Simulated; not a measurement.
# TePtS monolayer, Janus: phonon inputs changed

Wanted: the effect of changed and faulty phonon settings on TePtS monolayer, Janus.

Program: an electronic-structure code. Level of theory: DFT LDA, scalar-relativistic, plane waves, PAW; PAW set soft_1. Results are calculated unless marked as measured.

## Step 1: The structure

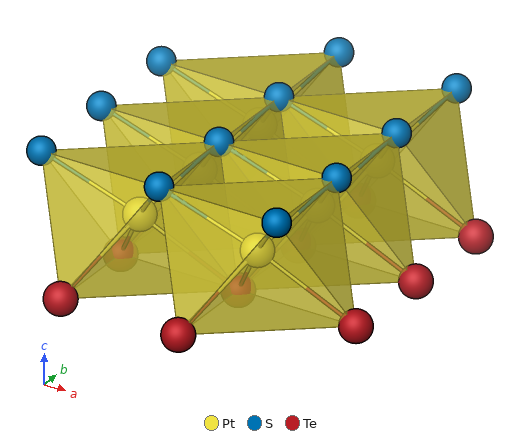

The starting structure, seen slightly off an axis (platinum yellow, sulfur blue, tellurium red). 1×2×1 cells are drawn. Some periodic images of atoms are drawn too.

The cell holds 3 atoms: 1 Pt, 1 S and 1 Te. Cell: a = 3.732 Å, b = 3.732 Å, c = 30.000 Å, α = 90.0°, β = 90.0°, γ = 120.0°. Vacuum lies along c.

## Step 2: Zone-centre response

The cell comes from relaxations at this level that are not shown. The zone centre comes first: it holds the modes that light can see, as far as symmetry allows. The response to a homogeneous field gives the Born charges and the dielectric tensor, and its change with displacement the Raman tensors.

Contents of input.yaml:

```yaml
crystal:
  lattice:
    - [3.7318271208, 0.0, 0.0]
    - [-1.8659135604, 3.2318570891, 0.0]
    - [0.0, 0.0, 30.0]
  atoms:
    - { symbol: Pt, position: [0.0, 0.0, 0.3351291675] }
    - { symbol: S, position: [0.3333333333, 0.6666666667, 0.3740054571] }
    - { symbol: Te, position: [0.6666666667, 0.3333333333, 0.287532042] }
  periodic: [true, true, false]
kpoints:
  mp_grid: { grid: [12, 12, 1] }
hamiltonian:
  xc: lda
  pseudopotentials: { kind: paw, paw: { folder: soft_1 }, xc_functional: pbe }
scf:
  occupations: { method: fixed }
output:
  eigenvalues: true
phonons:
  method: dfpt
  dielectric: true
  raman: true
```

Command:

```bash
$ dft run input.yaml --threads 4 --pin off --max-ram 16384MiB --backend cpu --events-out ev --progress --plain --runs-dir out
```

Numbers of over 12 decimals in the logs are rounded to 6 here.

The log of the run:

```text
Warning: phonons.dielectric: true without phonons.rigid_motions: the static dielectric tensor ε⁰ will be withheld (ε∞, Z* and the rows of modes are given); for a crystal or a slab, whose only rigid motions are the translations, set phonons.rigid_motions: translations
Engine: dft, aarch64-unknown-linux-gnu
Pseudopotentials: kind: paw
Pseudopotential: Pt, paw, valence charge 18, recommended cutoff 420 eV (normal), soft_1/Pt.paw
Pseudopotential: S, paw, valence charge 6, recommended cutoff 420 eV (normal), soft_1/S.paw
Pseudopotential: Te, paw, valence charge 16, recommended cutoff 420 eV (normal), soft_1/Te.paw
Functional definition: SPW92
  exchange = slater_x
  correlation = pw_c
Crystal: 3 atoms, lattice volume = 361.822 Å³
Basis set: ecut = 420 eV, 7109 PW (Γ), exchange–correlation on 50×50×432 points (8 copies of the dense FFT grid, shifted against one another)
Bands: 24, of which v1, the nominal top of the filled ones, is band 20 counted from 1 (19 counted from 0)
Symmetry: 6 space group operations
k-points: 43 of 144 (irreducible under 2 space group operations, time reversal used)
Non-local potential: Pt, projectors of the file, l = 0: 3, l = 1: 2, l = 2: 2, l = 3: 1
Non-local potential: S, projectors of the file, l = 0: 2, l = 1: 2, l = 2: 1
Non-local potential: Te, projectors of the file, l = 0: 2, l = 1: 2, l = 2: 2, l = 3: 1
PAW form: soft (Blöchl's): semilocal exchange-correlation on the pseudo side does not see the compensation charge
PAW frozen core: Pt, regenerated for the run's functional, and the local potential with it (the file was generated under x = pbe(κ = 0.804, μ = 0.219515), c = pbe(β = 0.066725))
PAW frozen core: S, regenerated for the run's functional, and the local potential with it (the file was generated under x = pbe(κ = 0.804, μ = 0.219515), c = pbe(β = 0.066725))
PAW frozen core: Te, regenerated for the run's functional, and the local potential with it (the file was generated under x = pbe(κ = 0.804, μ = 0.219515), c = pbe(β = 0.066725))
PAW one-centre angular grid: Pt, 590 points (default); XC on 64 Gauss nodes
PAW one-centre angular grid: S, 110 points (default); XC on 64 Gauss nodes
PAW one-centre angular grid: Te, 590 points (default); XC on 64 Gauss nodes
Initial density: superposition of atomic densities (neutral atoms: chi_scale 0, normalization atom)
Initial wavefunctions: pseudopotential atomic-orbital guess
Functional: x = slater, c = lda
SCF iter   1: F=—  HF=-19944.823707 eV  |F-HF|=—  |Δ(HF+E_count)|=         —  Δρ=3.26e-2  dr2=5.31e0  ethr=3.10e-3  ⟨swp⟩=7.8  Hψ=5928  notcnv=0  defer=85
preconditioner: auto → Resta (q_TF=auto, 1.890 Å⁻¹)  ε∞=2.1  [insulator: Δε(μ)=1.447 eV  Ē_g=8.653 eV  n_scr=18 (ndim 8)  ℏωp=9.2 eV  f_vac=0.779  ε∞_Penn≈2.1  vacuum switching on, ρ_ref=5.4e-3 e/Å³]
SCF iter   2: F=—  HF=-19944.676589 eV  |F-HF|=—  |Δ(HF+E_count)|=   1.47e-1  Δρ=2.34e-2  dr2=8.58e0  ethr=3.10e-3  ⟨swp⟩=5.4  Hψ=3215  notcnv=0  defer=86
SCF iter   3: F=—  HF=-19943.923429 eV  |F-HF|=—  |Δ(HF+E_count)|=   7.53e-1  Δρ=9.63e-3  dr2=1.42e0  ethr=3.10e-3  ⟨swp⟩=5.3  Hψ=2571  notcnv=0  defer=86
SCF iter   4: F=—  HF=-19943.795025 eV  |F-HF|=—  |Δ(HF+E_count)|=   1.28e-1  Δρ=7.12e-3  dr2=1.09e-1  ethr=3.10e-3  ⟨swp⟩=3.2  Hψ=1632  notcnv=0  defer=83
SCF iter   5: F=—  HF=-19943.788684 eV  |F-HF|=—  |Δ(HF+E_count)|=   6.34e-3  Δρ=1.84e-3  dr2=1.41e-1  ethr=2.73e-4  ⟨swp⟩=4.6  Hψ=2217  notcnv=0  defer=86
SCF iter   6: F=—  HF=-19943.776862 eV  |F-HF|=—  |Δ(HF+E_count)|=   1.18e-2  Δρ=3.92e-4  dr2=3.25e-3  ethr=2.73e-4  ⟨swp⟩=3.2  Hψ=1301  notcnv=0  defer=86
SCF iter   7: F=—  HF=-19943.777720 eV  |F-HF|=—  |Δ(HF+E_count)|=   8.58e-4  Δρ=2.59e-4  dr2=2.63e-4  ethr=8.13e-6  ⟨swp⟩=3.5  Hψ=2514  notcnv=0  defer=86
SCF iter   8: F=—  HF=-19943.777768 eV  |F-HF|=—  |Δ(HF+E_count)|=   4.75e-5  Δρ=2.28e-4  dr2=1.25e-3  ethr=6.56e-7  ⟨swp⟩=3.2  Hψ=2367  notcnv=0  defer=86
SCF iter   9: F=—  HF=-19943.777651 eV  |F-HF|=—  |Δ(HF+E_count)|=   1.16e-4  Δρ=4.98e-5  dr2=2.52e-5  ethr=6.56e-7  ⟨swp⟩=2.6  Hψ=1446  notcnv=0  defer=86
SCF iter  10: F=—  HF=-19943.777647 eV  |F-HF|=—  |Δ(HF+E_count)|=   4.70e-6  Δρ=6.06e-6  dr2=2.31e-7  ethr=6.31e-8  ⟨swp⟩=2.9  Hψ=1980  notcnv=0  defer=86
[...]
SCF iter  13: F=—  HF=-19943.777750 eV  |F-HF|=—  |Δ(HF+E_count)|=   5.22e-9  Δρ=4.34e-7  dr2=2.30e-9  ethr=8.73e-11  ⟨swp⟩=3.2  Hψ=1889  notcnv=0  defer=86
SCF iter  14: F=—  HF=-19943.777750 eV  |F-HF|=—  |Δ(HF+E_count)|=  7.28e-12  Δρ=1.02e-7  dr2=1.08e-10  ethr=5.76e-12  ⟨swp⟩=3.4  Hψ=2192  notcnv=0  defer=86
SCF iter  15: F=-19943.777750 eV  HF=-19943.777750 eV  |F-HF|=6.55e-11  |Δ(HF+E_count)|=  7.28e-11  Δρ=2.40e-8  dr2=3.09e-12  ethr=1.00e-12  ⟨swp⟩=24.4  Hψ=11703  notcnv=0
SCF 1 converged in 15 iterations: F = -19943.777750 eV  dr2 = 3.09e-12
  greatest PAW one-centre occupation: 1.000 electrons in one spin orbital (limit 2), on the Pt atom at site 0 (counted from 0), in its partial waves of l = 0
DFPT response loops at Γ: preconditioner auto → none (the input reference at scf.mixing.eps_inf says where Resta's filter doesn't serve); β = 0.50; Broyden in place of MSR1
── the response to a field inside a basis, on 16×16×2 k-points: an SCF that follows is theirs, and a resumed run solves both again ──
Bands: 21, of which v1, the nominal top of the filled ones, is band 20 counted from 1 (19 counted from 0)
k-points: 136 of 512 (irreducible under 2 space group operations, time reversal used)
Initial density: handed on by an earlier stage of this run
Initial wavefunctions: pseudopotential atomic-orbital guess (no wavefunctions were taken with the density)
Eigensolver: Dense (136 Hₖ)
SCF iter   1: F=—  HF=-19943.764764 eV  |F-HF|=—  |Δ(HF+E_count)|=         —  Δρ=8.29e-5  dr2=5.63e-6  ethr=1.00e-1
preconditioner: auto → Resta (q_TF=auto, 1.890 Å⁻¹)  ε∞=3.1  [insulator: Δε(μ)=0.845 eV  Ē_g=6.360 eV  n_scr=18 (ndim 8)  ℏωp=9.2 eV  f_vac=0.782  ε∞_Penn≈3.1  vacuum switching on, ρ_ref=2.9e-3 e/Å³]
SCF iter   2: F=—  HF=-19943.764765 eV  |F-HF|=—  |Δ(HF+E_count)|=   7.95e-7  Δρ=4.17e-5  dr2=1.49e-6  ethr=1.41e-8
SCF iter   3: F=—  HF=-19943.764766 eV  |F-HF|=—  |Δ(HF+E_count)|=   6.70e-7  Δρ=1.32e-5  dr2=1.81e-6  ethr=3.72e-9
SCF iter   4: F=—  HF=-19943.764765 eV  |F-HF|=—  |Δ(HF+E_count)|=   2.23e-7  Δρ=2.57e-6  dr2=1.13e-7  ethr=3.72e-9
SCF iter   5: F=—  HF=-19943.764765 eV  |F-HF|=—  |Δ(HF+E_count)|=   1.83e-9  Δρ=1.73e-6  dr2=2.87e-8  ethr=2.83e-10
SCF iter   6: F=—  HF=-19943.764765 eV  |F-HF|=—  |Δ(HF+E_count)|=  7.35e-10  Δρ=5.94e-7  dr2=2.38e-9  ethr=7.18e-11
SCF iter   7: F=-19943.764765 eV  HF=-19943.764765 eV  |F-HF|=8.73e-11  |Δ(HF+E_count)|=  6.40e-10  Δρ=1.07e-7  dr2=6.06e-11  ethr=5.95e-12
SCF 1 converged in 7 iterations: F = -19943.764765 eV  dr2 = 6.06e-11
DFPT response loops at Γ: mixed as the last ones told, above
DFPT response loops at Γ: mixed as the last ones told, above
SCF converged after 15 iterations
Free energy (F): -19943.777750 eV
Harris-Foulkes:  -19943.777750 eV  (|F-HF|=6.55e-11)
Internal energy: -19943.777750 eV  (E = F + TS)
E sigma→0 (E₀):  -19943.777750 eV
Fermi energy:    -5.709639 eV
--- Per-component energies (eV) ---
  E_band       = -1218.520105
  E_kinetic    = 877.145127
  E_local      = -79177.637107  (includes V_loc(G=0)·N_el)
  E_nonlocal   = 317.930490
  E_hartree    = 38977.296581
  E_xc         = -441.282786
  E_vxc        = -456.743838  (∫ρ·V_xc dr)
  E_paw        = -14303.114841  (= ΣΔE_a)
  E_vpaw       = -733.808915  (= ΣTr[D̂ρ^β])
  E_aug_tail   = 0.001186  (compensation charges beyond the density's cutoff)
  E_ewald      = 33804.587852
  E_core_change = 1.295748  (= ΣΔE_core)
  E_smearing   = -0.000000  (= −TS)
  E_closure    = 0.000000  (closes the sum)
  Σ components = -19943.777750   (vs F -19943.777750, Δ=0.00e0)
--- Band table (eV; the first three rows and the last of 43) ---
  k-point 0: bands = [... 16 lower, -7.5121, -6.2157, -5.7548, -5.7548, -2.6709 (-2.6709°), -2.6709 (-2.6709°), -1.7953, -0.6718]
  k-point 1: bands = [... 16 lower, -7.5918, -6.3187, -5.7733, -5.7671, -3.2545, -2.8209, -1.5790, -0.4489]
  k-point 2: bands = [... 16 lower, -7.9102, -6.4583, -5.9025, -5.7282, -4.2095, -3.0853, -1.1290, -0.1373]
  k-point 42: bands = [... 16 lower, -8.4599, -7.7811, -7.4689, -6.2991, -4.6991, -3.5447, -0.4620, 0.7712]
  ° read free of the cell's end (the report's vacuum.weakly_bound_levels)
--- Phonons (Γ-DFPT): 6 representative perturbations + reference, on 43 of 144 k-points (Σ response iterations 27) ---
  k mesh reduced under 2 symmetry operations, with k and −k counted as one. Each operation leaves every solved perturbation unchanged. A smaller set is not considered because the run solves the response to a homogeneous field
  ASR residual: 1.690e-5 → 0.000e0 eV/Å²; symmetrization residual: 2.203e-5 eV/Å²
  ASR residual per site (eV/Å²): 1.69e-5 1.29e-5 1.95e-6
  Γ frequencies (cm⁻¹): 0.00 0.00 0.00 176.88 176.88 187.88 263.40 263.40 301.01
  ε∞ (high-frequency dielectric tensor):
        4.903067     0.000000     0.000000
        0.000000     4.903067     0.000000
        0.000000     0.000000     1.165920
  α∞ (the layer's polarisability for a field applied outside it; Å, Gaussian; ε∞ is over the cell's 30.000 Å):
        9.317887     0.000000     0.000000
        0.000000     9.317887     0.000000
        0.000000     0.000000     0.396104
  ε⁰ (static dielectric tensor): not given — the deck does not say what the cell's rigid motions are, and on a molecule in a box or a wire the rigid rotations would enter the sum over the modes at Γ. For a crystal or a slab, whose only rigid motions are the translations, set phonons.rigid_motions: translations.
  Born effective charges Z* (e; rows j = field, columns β = displacement):
    site 0:
         2.07471    0.00000    0.00000
         0.00000    2.07471    0.00000
         0.00000    0.00000   -0.03669
    site 1:
        -2.02107   -0.00000   -0.00000
        -0.00000   -2.02107   -0.00000
        -0.00000   -0.00000    0.00531
    site 2:
        -0.05364   -0.00000   -0.00000
        -0.00000   -0.05364   -0.00000
        -0.00000   -0.00000    0.03138
  Z* charge neutrality: 7.487e-4 e pre-enforcement
  solved inside a basis spanned on kpoints, on 16×16×2 k-points: ε∞ is read to err by 2.1e-2, Z* by 2.0e-2 e (field_mesh: kpoints solves on kpoints); Z* is corrected for what the basis lacks
  Raman tensors (in the event stream and the table raman_tensors.tsv): an entry may err by 2.3e1 Å², one of the second-order susceptibility by 1.1e1 pm/V (basis, points and sum rule); their sum over the sites missed zero by 3.079e-3 Å² ahead of its enforcement
  optical modes at Γ without the LO–TO term, one row a degenerate level:
      ω (cm⁻¹)  modes    IR ((D/Å)²/amu)  static Raman (Å⁴/amu)  depolarisation
        176.88      2             0.0357              2207.0115           0.750
        187.88      1             0.0003              2744.3490           0.122
        263.40      2             6.8622               930.7057           0.750
        301.01      1             0.0001              7520.7648           0.128
```

Run time: 24 min. Hardware: 4 threads of Arm Neoverse N1, shared host; peak memory 3.4 GiB; 1.6 h of CPU time.

Reading the cycles: dr2 is the Hartree energy of the density residual (eV), the measure of convergence; HF is the Harris–Foulkes estimate of the energy, which meets the free energy F at convergence.

Numbers from this step:

```yaml
gap_on_the_k_mesh: 0.8533 eV
sum_rule_residual_before_enforcement: 1.69e-5 eV/Å²
miss_of_the_charge_sum_rule: 7.49e-4 e
estimated_error_of_the_dielectric_tensor: 0.02088
estimated_error_of_the_born_charges: 0.02032 e
point_group: 3m
area_per_atom: 4.02 Å²
highest_optical_mode_at_the_zone_centre_no_lo_to_term: 301.0 cm⁻¹
lowest_optical_zone_centre_mode: 176.9 cm⁻¹
largest_born_charge_third_of_the_trace: 1.371 e
```

Without the LO-TO term. Patterns of degenerate modes are one choice out of their space. The modes at Γ (shares of kinetic energy by element, %):

| mode | frequency (cm⁻¹) | symmetry | Pt % | S % | Te % |
| --- | --- | --- | --- | --- | --- |
| 1 | 0.0 | acoustic | 55 | 9 | 36 |
| 2 | 0.0 | acoustic | 55 | 9 | 36 |
| 3 | 0.0 | acoustic | 55 | 9 | 36 |
| 4 | 176.9 | E | 27 | 9 | 64 |
| 5 | 176.9 | E | 27 | 9 | 64 |
| 6 | 187.9 | A1 | 33 | 3 | 64 |
| 7 | 263.4 | E | 18 | 82 | 0 |
| 8 | 263.4 | E | 18 | 82 | 0 |
| 9 | 301.0 | A1 | 12 | 88 | 0 |

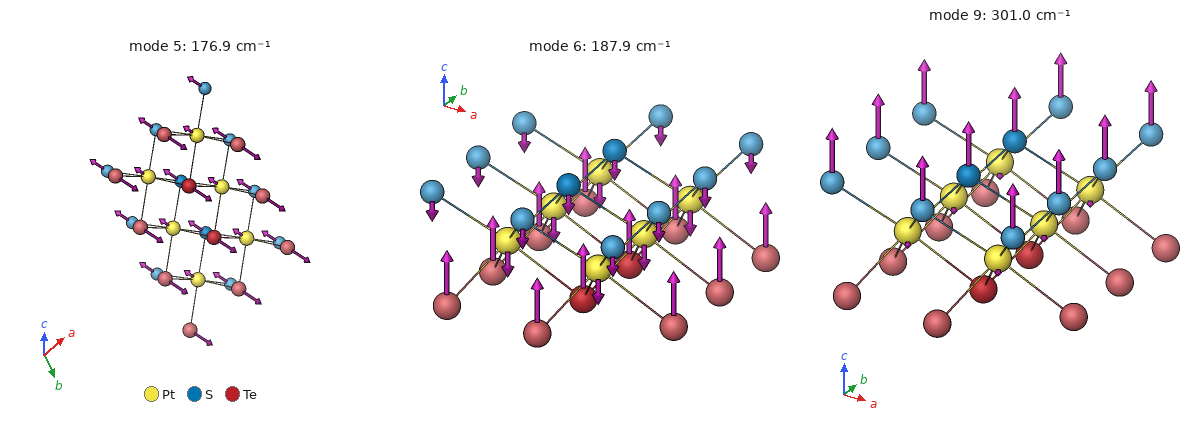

Displacement patterns of modes 5, 6 and 9 at Γ; arrows are exaggerated. 1×2×1 cells are drawn. Some periodic images of atoms are drawn too.

Before it was imposed, the acoustic sum rule was missed by 1.7e-5 eV/Å² and the charge sum rule by 7.5e-4 e. Small misses are needed for a sound result but don't prove that mesh and cutoff are converged. The lowest optical mode is real, 177 cm⁻¹.

## Step 3: Phonons on a q mesh

Stability and thermal properties need the whole zone. Linear response on a 6×6×1 q mesh gives force constants as far as a supercell of that size would, and the tensors from the zone-centre run are typed in so that the long-range dipole term is interpolated apart.

input.yaml, the sections that differ from step 2:

```yaml
phonons:
  method: dfpt
  qmesh: [6, 6, 1]
  temperatures: { t_max: 1000, t_step: 50 }
  qpath:
    path:
      - [0.0, 0.0, 0.0]
      - [0.5, 0.0, 0.0]
      - [0.33333333, 0.33333333, 0.0]
      - [0.0, 0.0, 0.0]
    npoints: 10
  isolated: true
  non_analytic_term:
    high_frequency_dielectric_tensor: [[4.9031, 0.0, 0.0], [0.0, 4.9031, 0.0], [0.0, 0.0, 1.1659]]
    born_effective_charges:
      - { species: Pt, tensor: [[2.0747, 0.0, 0.0], [0.0, 2.0747, 0.0], [0.0, 0.0, -0.0367]] }
      - { species: S, tensor: [[-2.0211, 0.0, 0.0], [0.0, -2.0211, 0.0], [0.0, 0.0, 0.0053]] }
      - { species: Te, tensor: [[-0.0536, 0.0, 0.0], [0.0, -0.0536, 0.0], [0.0, 0.0, 0.0314]] }
    source: "zone-centre run at this cell"
# crystal, kpoints, hamiltonian, scf, output: as in step 2
```

The log of the run:

```text
Warning: phonons: the dynamical matrix that this run interpolates holds no multipole term above the dipole-dipole one, and a site of this crystal is no centre of inversion, so its interpolated transverse optical and acoustic branches and sound speeds can stay off near Gamma, and the density of states and the thermodynamics with them. What a run solves at a wave vector of phonons.qpoints, Gamma apart, where the deck admits one, is free of this, and under fd what a larger phonons.supercell samples
[...]
Crystal: 3 atoms, lattice volume = 361.822 Å³
Basis set: ecut = 420 eV, 7109 PW (Γ), exchange–correlation on 50×50×432 points (8 copies of the dense FFT grid, shifted against one another)
Bands: 24, of which v1, the nominal top of the filled ones, is band 20 counted from 1 (19 counted from 0)
Symmetry: 6 space group operations
k-points: 19 of 144 (time reversal used)
[...]
SCF iter   1: F=—  HF=-19944.824046 eV  |F-HF|=—  |Δ(HF+E_count)|=         —  Δρ=3.25e-2  dr2=5.31e0  ethr=3.10e-3  ⟨swp⟩=7.9  Hψ=2624  notcnv=0  defer=37
[...]
SCF iter  16: F=-19943.777750 eV  HF=-19943.777750 eV  |F-HF|=8.73e-11  |Δ(HF+E_count)|=  1.46e-11  Δρ=1.34e-8  dr2=7.67e-13  ethr=1.00e-12  ⟨swp⟩=23.3  Hψ=4781  notcnv=0
SCF 1 converged in 16 iterations: F = -19943.777750 eV  dr2 = 7.67e-13
[...]
NSCF: frozen V_eff on 19 k-points
[...]
DFPT response loops at q = (0, 0, 0) (fractional): preconditioner auto → none (the input reference at scf.mixing.eps_inf says where Resta's filter doesn't serve); β = 0.50; Broyden in place of MSR1
[...]
SCF converged after 16 iterations
Free energy (F): -19943.777750 eV
[...]
Internal energy: -19943.777750 eV  (E = F + TS)
E sigma→0 (E₀):  -19943.777750 eV
Fermi energy:    -5.709638 eV
[...]
--- Band table (eV; the first three rows and the last of 19) ---
  k-point 0: bands = [... 16 lower, -7.5121, -6.2157, -5.7548, -5.7548, -2.6709 (-2.6709°), -2.6709 (-2.6709°), -1.7953, -0.6718]
  k-point 1: bands = [... 16 lower, -7.5918, -6.3187, -5.7733, -5.7671, -3.2545, -2.8209, -1.5790, -0.4489]
  k-point 2: bands = [... 16 lower, -7.9102, -6.4583, -5.9025, -5.7282, -4.2095, -3.0853, -1.1290, -0.1373]
  k-point 18: bands = [... 16 lower, -8.9713, -7.9399, -7.2154, -6.7571, -4.8563, -3.5340, -0.5340, 1.2702]
  ° read free of the cell's end (the report's vacuum.weakly_bound_levels)
--- Phonons (Γ-DFPT): 6 representative perturbations + reference (Σ response iterations 24) ---
  ASR residual: 3.422e-5 → 0.000e0 eV/Å²; symmetrization residual: 1.343e-5 eV/Å²
  ASR residual per site (eV/Å²): 2.72e-5 1.07e-5 3.42e-5
  Γ frequencies (cm⁻¹): 0.00 0.00 0.00 176.88 176.88 187.88 263.40 263.40 301.01
--- Phonons (arbitrary-q DFPT): 7 irreducible q on the 6×6×1 mesh ---
  q = [0.0000, 0.0000, 0.0000] (star 1, of the zone-centre solve; hermiticity 1.65e-6, symmetrization 5.16e-12): -0.00 -0.00 0.00 176.88 176.88 187.88 263.40 263.40 301.01
  q = [0.0000, 0.1667, 0.0000] (star 6, 9 solved perturbations on 78 of 144 k-point pairs; hermiticity 1.78e-6, symmetrization 1.97e-10): 17.45 39.09 61.96 179.34 181.82 189.45 258.50 274.41 295.09
[...]
q = [0.1667, 0.1667, 0.0000] (star 6, 6 solved perturbations in 666 linear systems a pass and spin channel, the states on 144 of 144 k-point pairs; hermiticity 1.45e-6, symmetrization 1.17e-10): 39.39 72.36 95.52 180.38 185.12 194.42 262.84 269.95 289.84
[...]
sum rule: each row above includes the acoustic sum rule's correction from the zone centre's row sums; it moved no ω² by more than (0.30 cm⁻¹)²
  mesh force constants: q→R imaginary residual 1.53e-18; ASR residual 3.422e-5 → 0.000e0 eV/Å²; symmetrization residual 2.487e-14 eV/Å²
  interpolated dispersion: 31 rows × 9 modes
  density of states and harmonic sums: on the 24×24×1 q-mesh, interpolated from the force constants of a 6×6×1 supercell (with the dipole–dipole term of supplied tensors)
  largest difference from the sums on the solved wave vectors: F 2.78e-2 eV, S 3.36e-5 and C_V 5.83e-6 eV/K
  zero-point energy: 0.099842 eV/cell   skipped modes (ω ≤ 0): 4, of them read as no rigid motion or as one in doubt: 1 (1.042e-2 modes/cell left out, lowest -2.00 cm⁻¹)   left out of the sums: 1.74e-3 of the cell's modes: C_V's classical limit lies that fraction below 3 k_B per atom; for a crystal, a wire or a layer, F and S can be off by more, and a phonons.interpolated_qmesh denser along its periods is the remedy for the sampling
```

Wall time 33 min (4 threads); peak memory 2.7 GiB.

Numbers from this step:

| Item | Value |
| --- | --- |
| sum-rule residual before enforcement | 3.42e-5 eV/Å² |
| lowest frequency on the path | -2.046 cm⁻¹ |
| highest frequency on the path or at a solved wavevector | 301.0 cm⁻¹ |
| mean frequency | 179.3 cm⁻¹ |
| lowest mode on the q mesh (acoustic modes at Γ apart) | 17.45 cm⁻¹ |
| zero-point energy per atom | 33.28 meV |
| heat capacity at 300 K | 23.16 J/(mol atoms K) |
| vibrational entropy at 300 K | 33.84 J/(mol atoms K) |
| edges of the widest gap between branches, on path and mesh | 199.1, 253.4 cm⁻¹ |

Frequencies (cm⁻¹) solved at each irreducible wavevector; negative means imaginary. Frequencies by wavevector, by row:

| q in reciprocal lattice units | star | mode 1 | mode 2 | mode 3 | mode 4 | mode 5 | mode 6 | mode 7 | mode 8 | mode 9 |
| --- | --- | --- | --- | --- | --- | --- | --- | --- | --- | --- |
| 0 0 0 | 1 | 0 | 0 | 0 | 176.9 | 176.9 | 187.9 | 263.4 | 263.4 | 301 |
| 0 0.1667 0 | 6 | 17.4 | 39.1 | 62 | 179.3 | 181.8 | 189.4 | 258.5 | 274.4 | 295.1 |
| 0 0.3333 0 | 6 | 52.4 | 73.4 | 109.1 | 180.3 | 184.1 | 197.7 | 255.4 | 272.7 | 294.4 |
| 0 -0.5 0 | 3 | 72.1 | 87.2 | 126.5 | 178.4 | 187.3 | 199 | 253.4 | 265.8 | 297 |
| 0.1667 0.1667 0 | 6 | 39.4 | 72.4 | 95.5 | 180.4 | 185.1 | 194.4 | 262.8 | 269.9 | 289.8 |
| 0.1667 0.3333 0 | 12 | 64.9 | 98.6 | 119.8 | 180.7 | 186.9 | 197.8 | 260.4 | 265.9 | 289.4 |
| 0.3333 0.3333 0 | 2 | 70.1 | 115 | 120.5 | 179.5 | 192.6 | 195.5 | 263.2 | 265 | 284.7 |

Symmetry leaves 7 wavevectors to solve. The lowest mode among them, the acoustic zeros apart, lies at q = (0, 0.167, 0) and is real, 17.4 cm⁻¹.

[end of part 1 of 2]

[Logs are printed without paths, hosts, clocks, repeated set-up lines and the standing remarks that a program may print on its own settings, such as how far it seeks lower states.]

[Hosts, paths, dates, database ids (printed as entryN), source tags and the programs' standing remarks are cut or masked in the printed files.]
